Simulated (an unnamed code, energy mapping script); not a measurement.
# Spin model of CoTe2 in the CdI2 structure from collinear orders

Wanted: the magnetic order of CoTe2 in the CdI2 structure, its couplings and an estimate of its ordering temperature, by PBE+U (3.5 eV).

Main program and level: unnamed code; PBE with U = 3.5 eV on Co d, ortho-atomic projectors; plane waves, U on orthogonalised atomic orbitals unless named otherwise, collinear spin, no spin–orbit coupling.

## (1) Set-up

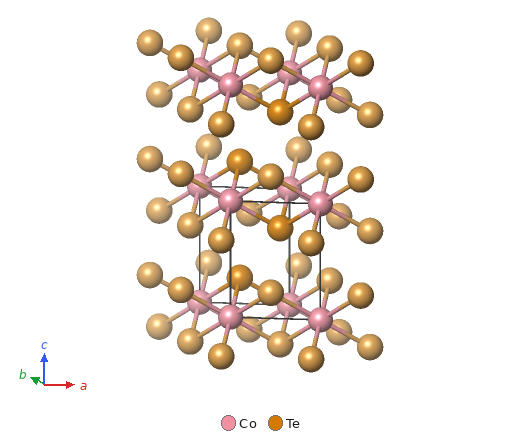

The cell as given, slightly off an axis (cobalt pink, tellurium orange). 1×1×2 cells are drawn. Some periodic images of atoms are drawn too.

This cell was built for the study (CdI2 prototype, lattice guessed from radii), not taken from an experiment; the compound need not form in this structure.

The cell was relaxed beforehand in the unnamed code under PBE with U = 2.8 eV on Co d, ortho-atomic projectors, D3(BJ) dispersion, from parallel moments.

A Hubbard U penalises fractional filling of the shell. It raises the cost of virtual hops to the neighbours, so couplings that rest on such hops usually weaken.

## (2) Which atoms carry moments

One run in the crystal's own cell, under PBE with U = 3.32 eV on Co d, ortho-atomic projectors, shows which elements keep a moment. Transition or f elements with 0.3 μB or more enter the spin model; moments induced on other atoms do not.

input.yaml

```yaml
crystal:
  lattice:
    - [3.982714152, 2.9834e-05, 0.0]
    - [-1.991382913, 3.449116715, 0.0]
    - [0.0, 0.0, 5.139131776]
  atoms:
    - { symbol: Co, position: [0.0, 0.0, 0.0], spin: 3.0 }
    - { symbol: Te, position: [0.333333333, 0.666666667, 0.260670122] }
    - { symbol: Te, position: [0.666666667, 0.333333333, 0.739329878] }
magnetization:
  spin_polarized: true
kpoints:
  mp_grid: { grid: [8, 8, 5] }
hamiltonian:
  xc: pbe
  hubbard:
    sites: [{ species: Co, l: d, u_eff: 3.32 }]
    projectors: ortho-atomic
scf:
  occupations: { method: fermi_dirac, width: 0.05 }
output:
  eigenvalues: true
```

The run is started by

```console
dft run input.yaml --threads 4 --pin off --max-ram 8192MiB --backend cpu --events-out ev --progress --plain --runs-dir out
```

Numbers of over 12 decimals in the logs are rounded to 6 here.

The log of the run:

```text
Engine: dft, aarch64-unknown-linux-gnu
Pseudopotentials: kind: paw
Pseudopotential: Co, paw, valence charge 17, recommended cutoff 420 eV (normal), Co.paw
Pseudopotential: Te, paw, valence charge 16, recommended cutoff 420 eV (normal), Te.paw
Functional definition: PBE
  parameter kappa = 0.804
  parameter beta = 0.066725
  exchange = pbe_x(kappa = kappa, mu = beta*pi^2/3)
  correlation = pbe_c(beta = beta)
Crystal: 3 atoms, lattice volume = 70.596 Å³
Basis set: ecut = 420 eV, 1409 PW (Γ)
Bands: 32, of which v1, the nominal top of the filled ones, is band 25 counted from 1 (24 counted from 0)
Symmetry: 12 space group operations
Space group: P-3m1 (ITA 164), of the structure as read, at distance tolerance 4.1e-5 Å
Magnetic group: BNS 164.85 (UNI 1315), of the structure as read, at distance tolerance 4.1e-5 Å
k-points: 40 of 320
Non-local potential: Co, projectors of the file, l = 0: 3, l = 1: 2, l = 2: 3, l = 3: 1
Non-local potential: Te, projectors of the file, l = 0: 2, l = 1: 2, l = 2: 2, l = 3: 2
PAW form: soft (Blöchl's): semilocal exchange-correlation on the pseudo side does not see the compensation charge
PAW one-centre angular grid: Co, 590 points (default); XC on 64 Gauss nodes
PAW one-centre angular grid: Te, 590 points (default); XC on 64 Gauss nodes
Initial density: superposition of atomic densities (chi_scale 0.1, normalization cell)
Starting moments: Σ|m| = 3 μB on 1 of 3 sites
Initial wavefunctions: pseudopotential atomic-orbital guess
Functional: x = pbe(κ = 0.804, μ = 0.219515), c = pbe(β = 0.066725)
SCF iter   1: F=—  HF=-19084.957945 eV  |F-HF|=—  |Δ(HF+E_count)|=         —  Δρ=2.02e-1 (↑2.54e-2 ↓2.02e-1)  dr2=2.82e1  dr2_m=7.52e0  M=0.549 μB ∫|m|=0.978 μB  β_m=0.30  ethr=3.10e-3  ⟨swp⟩=6.7  Hψ=10799  notcnv=0  defer=13
preconditioner: auto → Kerker (q_TF=auto, 2.567 Å⁻¹)  [metal: Δε(μ)=0.024 eV  Ē_g=9.994 eV  σ=0.050 eV  W_gap=0.12  n_scr=22 (ndim 8)  ℏωp=20.3 eV  f_vac=0.001  D(μ)=1.78/eV (n_scr^D=8)]
spin=Collinear: Kerker preconditioning applied to the charge; magnetization (m = ρ↑ − ρ↓) channel mixes plain (no charge-response kernel on spin).
SCF iter   2: F=—  HF=-19084.470900 eV  |F-HF|=—  |Δ(HF+E_count)|=   4.87e-1  Δρ=7.48e-2 (↑7.22e-2 ↓7.48e-2)  dr2=8.15e0  dr2_m=4.42e-2  M=1.918 μB ∫|m|=2.456 μB  β_m=1.00  ethr=3.10e-3  ⟨swp⟩=3.2  Hψ=6090  notcnv=0  defer=135
SCF iter   3: F=—  HF=-19083.847424 eV  |F-HF|=—  |Δ(HF+E_count)|=   6.23e-1  Δρ=6.28e-2 (↑3.20e-2 ↓6.28e-2)  dr2=2.58e0  dr2_m=1.34e0  M=0.935 μB ∫|m|=1.686 μB  β_m=0.30  ethr=3.10e-3  ⟨swp⟩=2.3  Hψ=5668  notcnv=0  defer=127
[...]
SCF iter  19: F=—  HF=-19084.342103 eV  |F-HF|=—  |Δ(HF+E_count)|=   8.61e-7  Δρ=2.21e-5 (↑8.11e-6 ↓2.21e-5)  dr2=4.79e-7  dr2_m=3.51e-8  M=1.432 μB ∫|m|=2.101 μB  β_m=0.87  ethr=1.60e-9  ⟨swp⟩=2.1  Hψ=3292  notcnv=0  defer=132
SCF iter  20: F=-19084.342103 eV  HF=-19084.342103 eV  |F-HF|=7.71e-10  |Δ(HF+E_count)|=   1.61e-8  Δρ=1.90e-6 (↑1.71e-6 ↓1.90e-6)  dr2=1.95e-8  dr2_m=3.69e-11  M=1.432 μB ∫|m|=2.101 μB  ethr=2.04e-10  ⟨swp⟩=8.5  Hψ=8925  notcnv=0
SCF 1 converged in 20 iterations: F = -19084.342103 eV  dr2 = 1.95e-8
[...]
Symmetry: 4 space group operations
k-points: 93 of 320
[...]
Starting moments: Σ|m| = 3 μB on 1 of 3 sites; this step starts from the density that it was given
[...]
spin=Collinear: Kerker preconditioning applied to the charge; magnetization (m = ρ↑ − ρ↓) channel mixes plain (no charge-response kernel on spin).
[...]
an SCF along what the orbitals of the run's state read of its open shells (or to have them read: on a GPU, or by another smearing), with 8 of the crystal's symmetry operations given up (93 k-points in place of 40), reached no lower state that the run goes on to. This is no proof of a minimum
SCF converged after 20 iterations
Magnetization: 1.4316 μB (25.2158 up, 23.7842 down)
Absolute magnetization: 2.1024 μB (∫|ρ↑−ρ↓|, with the PAW one-centre terms)
Spin contamination: 0.2592 ħ² per cell (⟨S²⟩ above its minimum at these occupations)
Per-site moments (μB) at R_I (Å): [(1.723816, 1.097739), (-0.093288, 1.097739), (-0.093288, 1.097739)]
Free energy (F): -19084.342103 eV
Harris-Foulkes:  -19084.342103 eV  (|F-HF|=7.71e-10)
Internal energy: -19084.328634 eV  (E = F + TS)
E sigma→0 (E₀):  -19084.335368 eV
Entropy (-TS):   -0.013469 eV (-4.490 meV/atom)
Fermi energy:    11.678859 eV
--- Per-component energies (eV) ---
  E_band       = -801.957987
  E_kinetic    = 812.247277
  E_local      = -6128.099891  (includes V_loc(G=0)·N_el)
  E_nonlocal   = -157.867927
  E_hartree    = 3174.875722
  E_xc         = -406.102345
  E_vxc        = -411.515971  (∫ρ·V_xc dr)
  E_hubbard    = 1.345240  (on-site DFT+U / exact-exchange correction)
  E_vhub       = -10.270059  (the Hubbard potential's part of the band-sum identity)
  E_paw        = -10844.675418  (= ΣΔE_a)
  E_vpaw       = -1256.194405  (= ΣTr[D̂ρ^β])
  E_aug_tail   = -0.000331  (compensation charges beyond the density's cutoff)
  E_ewald      = -5536.050961
  E_smearing   = -0.013469  (= −TS)
  E_closure    = 0.000000  (closes the sum)
  Σ components = -19084.342103   (vs F -19084.342103, Δ=0.00e0)
--- Band table (eV; the first three rows and the last of 80) ---
  k-point 0 ↑: bands = [... 21 lower, 8.2272, 11.9980, 11.9980, 12.0227, 12.0227, 14.1804, 15.0715, 16.5557, ... 3 higher]
  k-point 1 ↑: bands = [... 21 lower, 8.2708, 11.5630, 11.5630, 12.5379, 12.5379, 13.2218, 15.3289, 16.9815, ... 3 higher]
  k-point 2 ↑: bands = [... 21 lower, 9.5006, 11.2975, 11.2975, 11.3994, 12.9560, 12.9560, 16.0807, 17.0837, ... 3 higher]
  k-point 39 ↓: bands = [... 21 lower, 9.7018, 10.6058, 10.6417, 13.0097, 13.8590, 14.3687, 17.9840, 18.5952, ... 3 higher]
Occupation matrices written to <dir>
```

It took 20 s on 4 threads of Arm Neoverse V2, shared host; peak memory 1.3 GiB.

The column dr2 measures how far the density is from self-consistency, as an energy; F and HF (Harris–Foulkes) agree once it is small.

Spin moment in the sphere by atom:

```
atom  spin moment in the sphere (μB)
 Co1                            1.72
 Te2                           -0.09
 Te3                           -0.09
```

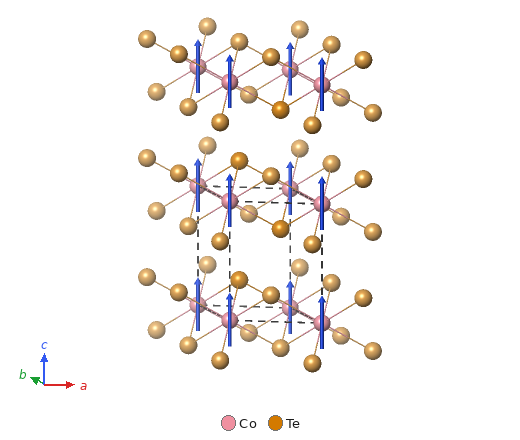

Spin moment in the sphere as arrows, the longest 1.72 μB. Up and down stand for the sign. Arrows give size and sign along the axis of quantisation, drawn up and down the page. 1×1×2 cells are drawn. Some periodic images of atoms are drawn too.

The run ends ferromagnetic; Co carries the moments.

## (3) One set of occupation matrices for all orders

A corrected shell can settle in several orbital fillings. One parallel run, with an occupation width a fifth wider than the orders use, therefore is to supply the occupation matrices. All orders start from them.

input.yaml, the sections that differ from step 2:

```yaml
kpoints:
  mp_grid: { grid: [7, 7, 5] }
hamiltonian:
  xc: pbe
  hubbard:
    sites: [{ species: Co, l: d, u_eff: 3.5 }]
    projectors: ortho-atomic
scf:
  occupations: { method: fermi_dirac, width: 0.06 }
# crystal, magnetization, output: as in step 2
```

The log of the run:

```text
[...]
Crystal: 3 atoms, lattice volume = 70.596 Å³
Basis set: ecut = 420 eV, 1409 PW (Γ)
Bands: 32, of which v1, the nominal top of the filled ones, is band 25 counted from 1 (24 counted from 0)
Symmetry: 12 space group operations
[...]
k-points: 32 of 245
[...]
Starting moments: Σ|m| = 3 μB on 1 of 3 sites
[...]
SCF iter   1: F=—  HF=-19084.802503 eV  |F-HF|=—  |Δ(HF+E_count)|=         —  Δρ=2.00e-1 (↑2.50e-2 ↓2.00e-1)  dr2=2.78e1  dr2_m=7.37e0  M=0.580 μB ∫|m|=0.985 μB  β_m=0.30  ethr=3.10e-3  ⟨swp⟩=6.4  Hψ=8472  notcnv=0  defer=23
[...]
SCF iter  23: F=-19084.278807 eV  HF=-19084.278807 eV  |F-HF|=1.91e-9  |Δ(HF+E_count)|=   4.06e-8  Δρ=9.17e-7 (↑9.17e-7 ↓8.63e-7)  dr2=2.15e-9  dr2_m=4.06e-12  M=1.449 μB ∫|m|=2.127 μB  ethr=1.94e-11  ⟨swp⟩=1.1  Hψ=5919  notcnv=0
SCF 1 converged in 23 iterations: F = -19084.278807 eV  dr2 = 2.15e-9
[...]
Symmetry: 4 space group operations
k-points: 72 of 245
[...]
SCF 2 converged in 4 iterations: F = -19084.278807 eV  dr2 = 6.46e-8
[...]
SCF converged after 23 iterations
an eigenvalue changed by more than its tolerance at an iteration that met the thresholds in force, so the SCF went on 2 times, its first undamped step at iteration 21: the last check found none over its tolerance
Magnetization: 1.4489 μB (25.2245 up, 23.7755 down)
Absolute magnetization: 2.1286 μB (∫|ρ↑−ρ↓|, with the PAW one-centre terms)
[...]
Per-site moments (μB) at R_I (Å): [(1.744371, 1.097739), (-0.094574, 1.097739), (-0.094574, 1.097739)]
Free energy (F): -19084.278807 eV
[...]
Internal energy: -19084.264090 eV  (E = F + TS)
E sigma→0 (E₀):  -19084.271449 eV
Entropy (-TS):   -0.014717 eV (-4.906 meV/atom)
Fermi energy:    11.677519 eV
[...]
--- Band table (eV; the first three rows and the last of 64) ---
  k-point 0 ↑: bands = [... 21 lower, 8.1404, 11.9995, 11.9995, 12.0034, 12.0034, 14.1818, 15.0725, 16.5529, ... 3 higher]
  k-point 1 ↑: bands = [... 21 lower, 8.2329, 11.5596, 11.5596, 12.5248, 12.5248, 13.2231, 15.3294, 16.9787, ... 3 higher]
  k-point 2 ↑: bands = [... 21 lower, 9.4936, 11.2986, 11.2986, 11.3991, 12.9402, 12.9402, 16.0803, 17.0829, ... 3 higher]
  k-point 31 ↓: bands = [... 21 lower, 9.6402, 10.5806, 10.7069, 13.0700, 13.8776, 14.3865, 18.1938, 18.7563, ... 3 higher]
Occupation matrices written to <dir>
```

It took 15 s on 4 threads; peak memory 1.1 GiB; 57 s of CPU time.

Numbers from this step:

```yaml
final_state: ferromagnetic
electrons_in_the_corrected_shells: 7.804 e
largest_moment: 1.744 μB
```

## (4) Parallel start in cell A (6 atoms)

Each cell gets its own parallel run on the same mesh, so that most of the mesh error cancels in the differences.

input.yaml

```yaml
crystal:
  lattice:
    - [-3.982714152, -2.9834e-05, 0.0]
    - [0.0, 0.0, -5.139131776]
    - [5.1674e-05, -6.898263264, 0.0]
  atoms:
    - { symbol: Co, position: [0.5, 0.0, 0.5], spin: 3.0 }
    - { symbol: Co, position: [0.0, 0.0, 0.0], spin: 3.0 }
    - { symbol: Te, position: [0.500000001, 0.739329878, 0.166666666] }
    - { symbol: Te, position: [0.0, 0.739329878, 0.666666666] }
    - { symbol: Te, position: [0.0, 0.260670122, 0.333333334] }
    - { symbol: Te, position: [0.499999999, 0.260670122, 0.833333334] }
magnetization:
  spin_polarized: true
kpoints:
  mp_grid: { grid: [6, 5, 4] }
hamiltonian:
  xc: pbe
  hubbard:
    sites:
      - { species: Co, l: d, u_eff: 3.5 }
      - { site: 0, l: d, u_eff: 3.5, starting_ns: [{ spin: up, occupation_matrix: co1_major }, { spin: down, occupation_matrix: co1_minor }] }
      - { site: 1, l: d, u_eff: 3.5, starting_ns: [{ spin: up, occupation_matrix: co1_major }, { spin: down, occupation_matrix: co1_minor }] }
    projectors: ortho-atomic
    occupation_matrices:
      co1_major:
        matrix:
          - [0.991, 0.0, 0.0, 0.0, 0.0]
          - [0.0, 0.944, 0.0, 0.0, -0.033]
          - [0.0, 0.0, 0.944, -0.033, 0.0]
          - [0.0, 0.0, -0.033, 0.951, 0.0]
          - [0.0, -0.033, 0.0, 0.0, 0.951]
      co1_minor:
        matrix:
          - [0.044, 0.0, 0.0, 0.0, 0.0]
          - [0.0, 0.768, 0.0, 0.0, -0.226]
          - [0.0, 0.0, 0.768, -0.226, 0.0]
          - [0.0, 0.0, -0.226, 0.722, 0.0]
          - [0.0, -0.226, 0.0, 0.0, 0.722]
scf:
  occupations: { method: fermi_dirac, width: 0.05 }
output:
  eigenvalues: true
  write_density: true
  write_potential: true
  elf: true
  volumetric_format: npy
```

The log of the run:

```text
Warning: crystal.symmetry: narrowed to the stabiliser of the occupation matrices — unitary ops 8 → 4; lowered by the specified shells (site 0, l: d), (site 1, l: d); largest admitted image defect 4.4e-16, smallest excluded 1.0e-5 — at a rounding scale rather than a splitting's, so precision (not physics) most likely lowered the group: (i) a fixed point transcribed at too few decimals — re-emit the block at full precision (to 7 decimals or more, rounded to nearest) from a symmetrised source (a converged report's `n_mat` / `n_mat_spinor`) (of a frozen-density pass: in the run whose state it reads); [rest of the remark cut]
[...]
Crystal: 6 atoms, lattice volume = 141.192 Å³
Basis set: ecut = 420 eV, 2775 PW (Γ)
Bands: 63, of which v1, the nominal top of the filled ones, is band 49 counted from 1 (48 counted from 0)
Symmetry: 4 space group operations
k-points: 62 of 120
[...]
Starting moments: Σ|m| = 6 μB on 2 of 6 sites
[...]
SCF iter   1: F=—  HF=-38170.862666 eV  |F-HF|=—  |Δ(HF+E_count)|=         —  Δρ=1.82e-1 (↑2.33e-2 ↓1.82e-1)  dr2=4.45e1  dr2_m=1.22e1  M=1.694 μB ∫|m|=2.247 μB  β_m=0.30  ethr=3.10e-3  ⟨swp⟩=7.0  Hψ=30282  notcnv=0  defer=65
[...]
SCF iter  23: F=-38168.537768 eV  HF=-38168.537768 eV  |F-HF|=7.72e-8  |Δ(HF+E_count)|=   9.20e-6  Δρ=6.93e-6 (↑3.04e-6 ↓6.93e-6)  dr2=3.75e-8  dr2_m=1.53e-8  M=2.867 μB ∫|m|=4.258 μB  ethr=7.54e-11  ⟨swp⟩=6.9  Hψ=31517  notcnv=0
SCF 1 converged in 23 iterations: F = -38168.537768 eV  dr2 = 3.75e-8
[...]
SCF converged after 23 iterations
Magnetization: 2.8673 μB (50.4337 up, 47.5663 down)
Absolute magnetization: 4.2613 μB (∫|ρ↑−ρ↓|, with the PAW one-centre terms)
[...]
Per-site moments (μB) at R_I (Å): [(1.737726, 1.097739), (1.737726, 1.097739), (-0.096802, 1.097739), (-0.096802, 1.097739), (-0.096802, 1.097739), (-0.096802, 1.097739)]
Free energy (F): -38168.537768 eV
[...]
Internal energy: -38168.514687 eV  (E = F + TS)
E sigma→0 (E₀):  -38168.526228 eV
Entropy (-TS):   -0.023081 eV (-3.847 meV/atom)
Fermi energy:    11.725543 eV
[...]
--- Specified on-site occupations, and those of the state reported ---
  electrons in the specified blocks: 15.6100 specified, 15.6126 found
  site 1 (l=d) ↓: largest change of an orbital's occupation 0.0142; electrons 3.0240 specified, 3.0279 found; spectral distance 0.0048
[...]
site 0 (l=d) ↑: largest change of an orbital's occupation 0.0023; electrons 4.7810 specified, 4.7784 found; spectral distance 0.0023
[...]
--- Band table (eV; the first three rows and the last of 124) ---
  k-point 0 ↑: bands = [... 45 lower, 8.8620, 8.8689, 11.1884, 12.0010, 12.0024, 12.0062, 12.0073, 13.5896, ... 10 higher]
  k-point 1 ↑: bands = [... 45 lower, 9.2819, 9.7089, 10.4061, 10.9946, 11.8513, 11.9052, 12.8658, 13.5516, ... 10 higher]
  k-point 2 ↑: bands = [... 45 lower, 8.9886, 10.0494, 10.0494, 10.8333, 10.8333, 13.0889, 13.0889, 13.3673, ... 10 higher]
  k-point 61 ↓: bands = [... 45 lower, 10.5577, 10.9983, 10.9983, 12.8663, 12.8663, 13.4329, 13.4329, 13.9634, ... 10 higher]
Occupation matrices written to <dir>
```

The job ended after 41 s (4 threads; peak memory 1.1 GiB; 2.6 min of CPU time).

Spin moment in the sphere by atom:

```
atom  spin moment in the sphere (μB)
 Co1                            1.74
 Co2                            1.74
 Te3                           -0.10
 Te4                           -0.10
 Te5                           -0.10
 Te6                           -0.10
```

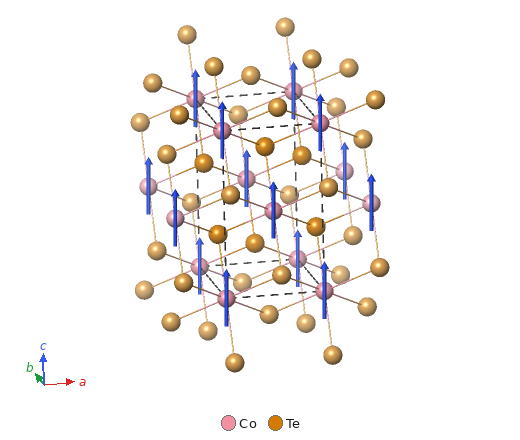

Spin moment in the sphere as arrows, the longest 1.74 μB. Up and down stand for the sign. Arrows give size and sign along the axis of quantisation, drawn up and down the page. Some periodic images of atoms are drawn too.

The run ends ferromagnetic.

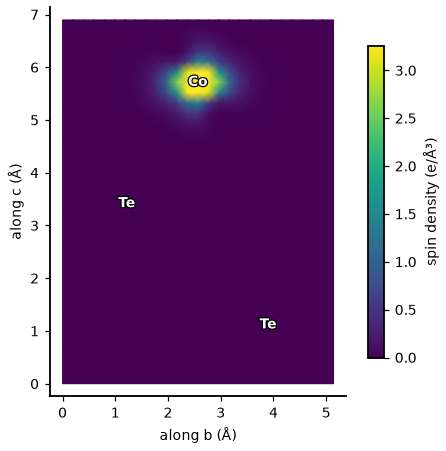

Spin density in the bc plane at fractional x = 0.000, with atoms of Co and Te within 0.2 Å of it. The map starts off the cell's origin, so that atoms lie inside it.

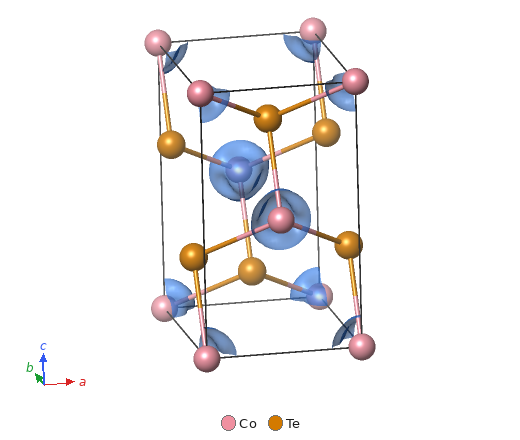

Surface of spin density = 0.19 e/Å³, which holds about 70 % of the integral of its size.

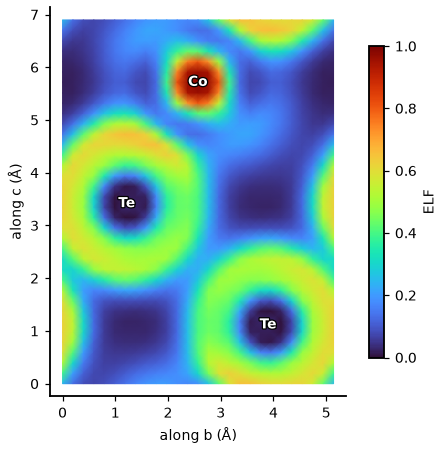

ELF in the bc plane at fractional x = 0.000, with atoms of Co and Te within 0.2 Å of it. It is the smooth field of the valence electrons, not physical close to the nuclei. The map starts off the cell's origin, so that atoms lie inside it.

(Continued in part 2 of 2.)

[Logs and program files are shortened in this print: banners, set-up blocks, solver, clock and traceback lines can be left out without a mark of their own.]

[Logs are printed without paths, hosts, clocks, repeated set-up lines and the standing remarks that a program may print on its own settings, such as how far it seeks lower states.]

[Hosts, paths, dates, database ids (printed as entryN), source tags and the programs' standing remarks are cut or masked in the printed files.]

[Where a cell is said to come from a database of computed structures, the database is the Materials Project.]
